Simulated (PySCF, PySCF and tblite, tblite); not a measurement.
# Pd(PH3)2(C3H6) (C₃H₁₂P₂Pd): a path driven as spin, and NMR exchange

Aim: the barrier and rate of spin in Pd(PH3)2(C3H6) (C₃H₁₂P₂Pd) (`C[CH]1=[CH2]->[Pd]<-1(<-[PH3])<-[PH3]`), and what it does to NMR lines.

Programs: PySCF 2.14.0 with density-fitted response routines of our own, and tblite 0.8.0. All values are computed, except where a source is named. Atoms count from 0 throughout.

### 1 The molecule as given

18 atoms, charge 0, multiplicity 1; geometry from: force field or distance geometry start.

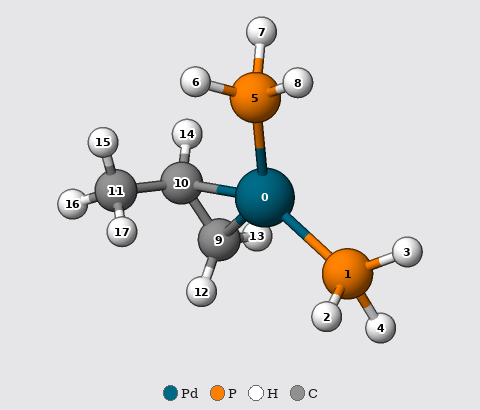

The starting geometry (palladium blue, phosphorus orange, hydrogen white, carbon grey), atoms numbered.

### 2 GFN2-xTB relaxation, start minimum

The job: settings as JSON, then the geometry in Å.

```
{"job": {"xc": "GFN2-xTB", "basis": "xTB", "kind": "relax"}, "charge": 0, "multiplicity": 1}
Pd     0.382200     0.196300    -0.439200
P      2.671200     0.472200    -0.749400
H      3.439300     0.657400     0.417000
H      3.218800     1.581200    -1.391000
H      3.597300    -0.414200    -1.288400
P     -0.721000     2.259500    -0.127500
H     -1.357000     2.581800     1.062200
H     -1.795900     2.639000    -0.903300
H     -0.106700     3.504200    -0.225200
C     -0.124000    -1.939800    -0.561700
C     -1.228700    -1.258600    -0.122500
C     -1.542600    -1.142900     1.357600
H      0.534300    -2.437300     0.154200
H     -0.050000    -2.270900    -1.603800
H     -2.066800    -1.073900    -0.797500
H     -2.208900    -0.296400     1.558500
H     -2.031200    -2.044500     1.713400
H     -0.619200    -1.006700     1.935100
```

Launch:

```sh
$ OMP_NUM_THREADS=1 python ens_run.py task.json out
```

This one command runs the whole study; its stages follow in the order run.

What it wrote:

```text
step      E/eV     max force
  0    -602.61757    0.383
  1    -602.62345    0.179
  2    -602.62489    0.080
  3    -602.62519    0.043
  4    -602.62551    0.046
  5    -602.62578    0.045
  6    -602.62588    0.023
  7    -602.62593    0.016
  8    -602.62596    0.014
  9    -602.62599    0.011
 10    -602.62600    0.009
 11    -602.62601    0.008
 12    -602.62602    0.013
 13    -602.62604    0.017
 14    -602.62606    0.015
 15    -602.62607    0.011
 16    -602.62608    0.010
 17    -602.62609    0.011
 18    -602.62610    0.008
 19    -602.62610    0.009
 20    -602.62611    0.009
 21    -602.62612    0.008
 22    -602.62613    0.009
 23    -602.62614    0.009
 24    -602.62616    0.012
 25    -602.62618    0.011
 26    -602.62620    0.013
 27    -602.62622    0.013
 28    -602.62624    0.013
 29    -602.62626    0.015
 30    -602.62629    0.017
 31    -602.62632    0.019
 32    -602.62634    0.018
 33    -602.62636    0.013
 34    -602.62638    0.011
 35    -602.62639    0.009
 36    -602.62640    0.009
 37    -602.62641    0.009
 38    -602.62643    0.010
 39    -602.62644    0.011
 40    -602.62645    0.008
 41    -602.62646    0.007
 42    -602.62647    0.010
 43    -602.62648    0.011
 44    -602.62648    0.008
 45    -602.62649    0.005
 46    -602.62649    0.005
 47    -602.62650    0.006
 48    -602.62651    0.008
 49    -602.62651    0.007
 50    -602.62652    0.009
 51    -602.62653    0.009
 52    -602.62654    0.009
 53    -602.62655    0.009
 54    -602.62656    0.006
 55    -602.62657    0.005
 56    -602.62657    0.007
 57    -602.62658    0.010
 58    -602.62659    0.009
 59    -602.62659    0.005
 60    -602.62660    0.005
 61    -602.62660    0.007
 62    -602.62662    0.012
 63    -602.62663    0.014
 64    -602.62665    0.012
 65    -602.62667    0.009
 66    -602.62668    0.008
 67    -602.62669    0.011
 68    -602.62671    0.015
 69    -602.62673    0.012
 70    -602.62674    0.006
 71    -602.62675    0.007
 72    -602.62676    0.008
 73    -602.62677    0.011
 74    -602.62680    0.014
 75    -602.62682    0.014
 76    -602.62684    0.012
 77    -602.62687    0.012
 78    -602.62691    0.017
 79    -602.62697    0.023
 80    -602.62704    0.019
 81    -602.62707    0.013
 82    -602.62710    0.011
 83    -602.62712    0.015
 84    -602.62714    0.022
 85    -602.62718    0.017
 86    -602.62723    0.014
 87    -602.62724    0.012
 88    -602.62728    0.012
 89    -602.62733    0.014
 90    -602.62741    0.016
 91    -602.62746    0.029
 92    -602.62747    0.023
 93    -602.62753    0.011
 94    -602.62756    0.009
 95    -602.62759    0.009
 96    -602.62761    0.010
 97    -602.62764    0.011
 98    -602.62766    0.012
 99    -602.62769    0.011
100    -602.62772    0.010
101    -602.62776    0.014
102    -602.62780    0.022
103    -602.62786    0.028
104    -602.62793    0.030
105    -602.62803    0.028
106    -602.62816    0.023
107    -602.62828    0.022
108    -602.62835    0.045
109    -602.62846    0.024
110    -602.62855    0.019
111    -602.62879    0.034
112    -602.62891    0.035
113    -602.62912    0.035
114    -602.62926    0.026
115    -602.62941    0.041
116    -602.62965    0.042
117    -602.63013    0.067
118    -602.63047    0.060
119    -602.63075    0.068
120    -602.63099    0.062
121    -602.63131    0.056
122    -602.63172    0.050
123    -602.63190    0.027
124    -602.63206    0.021
125    -602.63214    0.017
126    -602.63221    0.016
127    -602.63229    0.017
128    -602.63236    0.024
129    -602.63244    0.029
130    -602.63255    0.024
131    -602.63269    0.034
132    -602.63289    0.031
133    -602.63311    0.034
134    -602.63330    0.035
135    -602.63348    0.031
136    -602.63371    0.029
137    -602.63387    0.031
138    -602.63403    0.034
139    -602.63413    0.019
140    -602.63421    0.019
141    -602.63425    0.016
142    -602.63429    0.013
143    -602.63433    0.013
144    -602.63437    0.014
145    -602.63441    0.017
146    -602.63445    0.017
147    -602.63448    0.014
148    -602.63452    0.012
149    -602.63455    0.013
150    -602.63458    0.010
151    -602.63459    0.009
152    -602.63460    0.010
153    -602.63462    0.014
154    -602.63464    0.017
155    -602.63468    0.017
156    -602.63471    0.012
157    -602.63475    0.014
158    -602.63479    0.015
159    -602.63484    0.016
160    -602.63491    0.017
161    -602.63499    0.018
162    -602.63507    0.023
163    -602.63516    0.026
164    -602.63524    0.024
165    -602.63524    0.031
166    -602.63536    0.024
167    -602.63541    0.020
168    -602.63555    0.025
169    -602.63560    0.020
170    -602.63568    0.015
171    -602.63571    0.015
172    -602.63574    0.015
173    -602.63577    0.011
174    -602.63579    0.012
175    -602.63581    0.012
176    -602.63583    0.013
177    -602.63585    0.011
178    -602.63587    0.010
179    -602.63589    0.010
180    -602.63591    0.013
181    -602.63594    0.013
182    -602.63599    0.017
183    -602.63604    0.021
184    -602.63609    0.023
185    -602.63617    0.024
186    -602.63625    0.022
187    -602.63634    0.018
188    -602.63644    0.024
189    -602.63654    0.032
190    -602.63662    0.031
191    -602.63668    0.021
192    -602.63672    0.014
193    -602.63674    0.012
194    -602.63676    0.012
195    -602.63678    0.010
196    -602.63680    0.010
197    -602.63682    0.011
198    -602.63684    0.010
199    -602.63686    0.011
200    -602.63687    0.012
201    -602.63689    0.010
202    -602.63691    0.010
203    -602.63692    0.008
204    -602.63694    0.009
205    -602.63695    0.009
206    -602.63696    0.009
207    -602.63697    0.007
208    -602.63698    0.009
209    -602.63699    0.017
210    -602.63701    0.016
211    -602.63702    0.015
212    -602.63703    0.007
213    -602.63704    0.006
214    -602.63705    0.009
215    -602.63706    0.009
216    -602.63706    0.005
217    -602.63706    0.002
```

Run time: 1.6 s. Hardware: 1 thread of Arm Neoverse V1, shared host.

The energy fell by 0.019 eV, and the atoms moved 0.52 Å (root mean square).

### 3 Relaxed scan, spin

The job: settings as JSON, then the geometry in Å.

```
{"job": {"xc": "GFN2-xTB", "basis": "xTB", "coordinate": [["t", [1, 0, [9, 10], 9], 0.5], ["t", [5, 0, [9, 10], 9], 0.5]], "kind": "drive"}, "charge": 0, "multiplicity": 1}
Pd     0.387360     0.196640    -0.337513
P      2.688435     0.504357    -0.615225
H      3.433856     1.517028    -0.022334
H      3.053513     0.873839    -1.906310
H      3.713280    -0.428526    -0.500936
P     -0.665658     2.263793     0.034508
H     -0.460708     2.861711     1.273280
H     -2.026426     2.552519     0.032406
H     -0.338298     3.415870    -0.669496
C     -0.067304    -1.939860    -0.572076
C     -1.217974    -1.272688    -0.229394
C     -1.696408    -1.200366     1.204126
H      0.514152    -2.458678     0.190301
H      0.109930    -2.242133    -1.603033
H     -1.975570    -1.075392    -0.991430
H     -2.307190    -0.309298     1.366226
H     -2.308111    -2.074348     1.440863
H     -0.845647    -1.178141     1.894391
```

What it wrote:

```text
point  coordinate     E/eV
  0    100.000     -602.62036
  1    114.900     -602.57578
  2    129.800     -602.51429
  3    145.000     -602.45769
  4    160.400     -602.43306
  5    175.700     -602.44818
  6    190.800     -602.48789
  7    205.700     -602.52941
  8    220.600     -602.55775
  9    235.500     -602.57640
 10    250.600     -602.60821
 11    265.300     -602.62781
```

It took 5.2 s on 1 thread of Arm Neoverse V1, shared host.

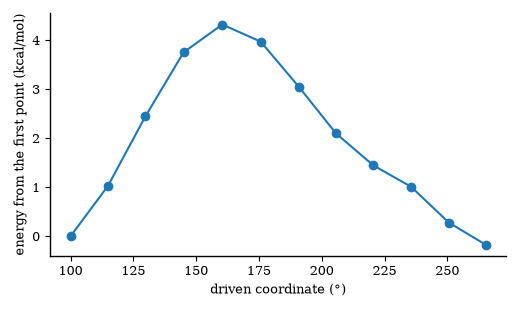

Energy along the scan.

### 4 Nudged elastic band, leg 1

Changed since step 3:

```diff
@@ -1,2 +1,2 @@
-{"job": {"xc": "GFN2-xTB", "basis": "xTB", "coordinate": [["t", [1, 0, [9, 10], 9], 0.5], ["t", [5, 0, [9, 10], 9], 0.5]], "kind": "drive"}, "charge": 0, "multiplicity": 1}
+{"job": {"xc": "GFN2-xTB", "basis": "xTB", "kind": "neb"}, "charge": 0, "multiplicity": 1}
 Pd     0.387360     0.196640    -0.337513
```

What it wrote:

```text
image   E - E0 / eV
  0       0.0000
  1       0.0656
  2       0.1973
  3       0.1626
  4       0.0793
  5       0.0343
  6      -0.0003
```

Run time: 2.7 s. Hardware: 1 thread of Arm Neoverse V1, shared host; peak memory 0.19 GiB.

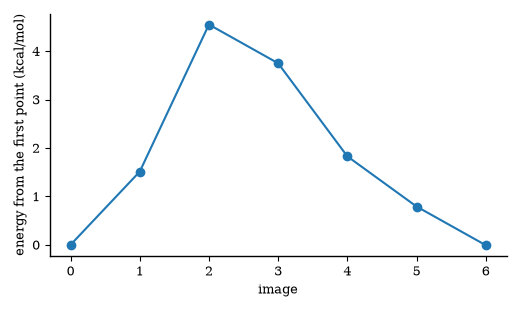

Energy along the band.

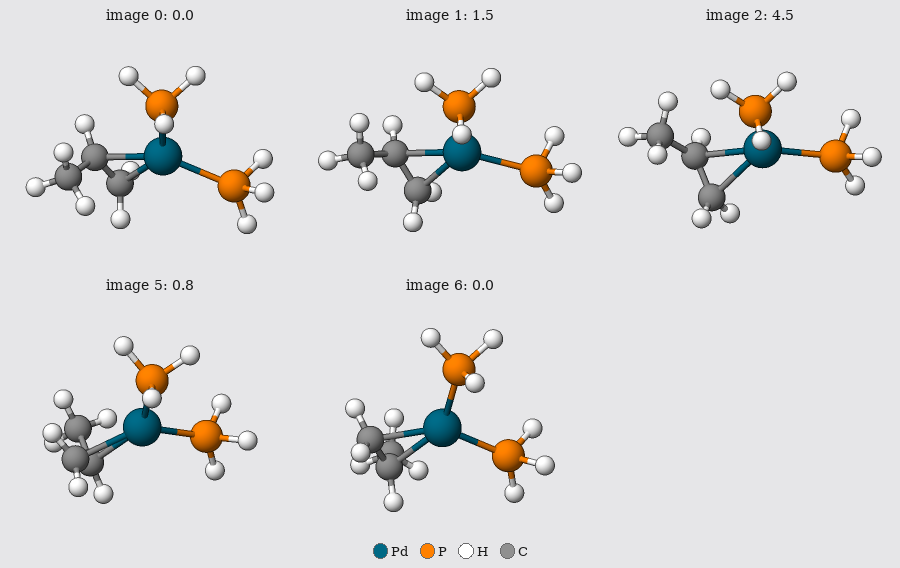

Images along the band, with energies in kcal/mol.

### 5 Saddle search, leg 1

The job: settings as JSON, then the geometry in Å.

```
{"job": {"xc": "GFN2-xTB", "basis": "xTB", "kind": "saddle"}, "charge": 0, "multiplicity": 1}
Pd     0.559086     0.222465    -0.187150
P      2.582298     0.576224    -1.335537
H      3.415537     1.645672    -1.027355
H      2.412084     0.981233    -2.657156
H      3.643041    -0.268924    -1.644335
P     -0.448840     2.156604     0.709143
H      0.091410     2.442402     1.960981
H     -1.743054     2.475373     1.106270
H     -0.199417     3.434664     0.223592
C      0.180556    -1.942536     0.504060
C     -0.910114    -1.543784    -0.194486
C     -2.197293    -1.084061     0.433213
H      0.190395    -1.888429     1.592246
H      0.980269    -2.503385     0.028383
H     -0.967704    -1.776737    -1.263599
H     -2.601582    -0.219947    -0.099967
H     -2.937523    -1.885322     0.370565
H     -2.049148    -0.821511     1.481134
```

What it wrote:

```text
step      E/eV     max force
  0    -602.43978   0.0298
  1    -602.44053   0.0606
  2    -602.44071   0.0215
  3    -602.44125   0.0248
  4    -602.44082   0.0447
  5    -602.43976   0.0722
  6    -602.43932   0.0342
  7    -602.43813   0.0845
  8    -602.43911   0.0199
  9    -602.43885   0.0408
 10    -602.43865   0.0407
 11    -602.43864   0.0424
 12    -602.43881   0.0219
 13    -602.43832   0.1349
 14    -602.43902   0.0203
 15    -602.43912   0.0464
 16    -602.43908   0.0061
 17    -602.43918   0.0055
 18    -602.43928   0.0232
 19    -602.43923   0.0052
 20    -602.43930   0.0052
 21    -602.43936   0.0052
 22    -602.43943   0.0123
 23    -602.43948   0.0197
 24    -602.43950   0.0243
 25    -602.43953   0.0262
 26    -602.43960   0.0078
 27    -602.43960   0.0312
 28    -602.43963   0.0044
 29    -602.43965   0.0097
 30    -602.43966   0.0110
 31    -602.43968   0.0073
 32    -602.43970   0.0087
 33    -602.43970   0.0044
 34    -602.43971   0.0051
 35    -602.43971   0.0017
lowest wavenumbers (cm-1): -49.8 29.0 43.5 54.5 61.2 70.9
```

Run time: 12 s. Hardware: 1 thread of Arm Neoverse V1, shared host; peak memory 0.19 GiB.

Point group C1; 1 imaginary mode, 50i cm⁻¹, carried by C11, C9, P1. Steps downhill from it reached both ends.

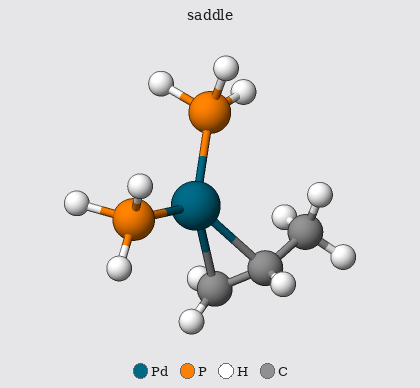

The saddle point.

[end of part 1 of 2]
